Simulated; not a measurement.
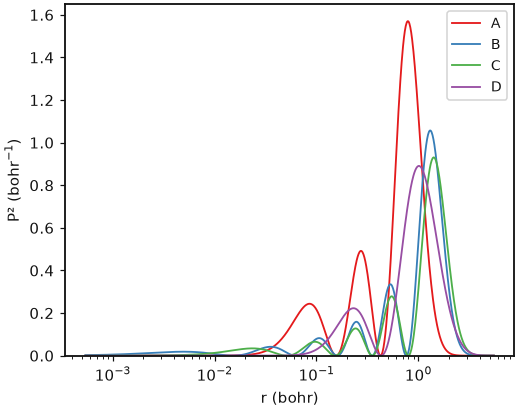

The Np⁴⁺ ion; electrons: [Rn] 5f3 (open shells shared over both j by 2j + 1). Method: Dirac Kohn-Sham, LDA (Slater exchange, Perdew-Wang correlation), spin-unpolarised, spherical densities, point nucleus; computed with the in-house radial solver.

The plot shows the radial probability densities P² (large components) of 6p1/2, 5d5/2, 6s and 5f7/2.

Q: Which curve belongs to which orbital?

Answer: A is 5d5/2; B is 6s; C is 6p1/2; D is 5f7/2. 5d5/2: outer maximum at 0.789 bohr, ⟨r⟩ = 0.871 bohr, 2 nodes, eigenvalue −139.5 eV; 5f7/2: outer maximum at 1.01 bohr, ⟨r⟩ = 1.29 bohr, 1 node, eigenvalue −41.0 eV; 6s: outer maximum at 1.31 bohr, ⟨r⟩ = 1.41 bohr, 5 nodes, eigenvalue −86.9 eV; 6p1/2: outer maximum at 1.42 bohr, ⟨r⟩ = 1.55 bohr, 4 nodes, eigenvalue −67.7 eV.

Run time: the run behind this needed 0.28 s (wall time) on one thread (processor not recorded).
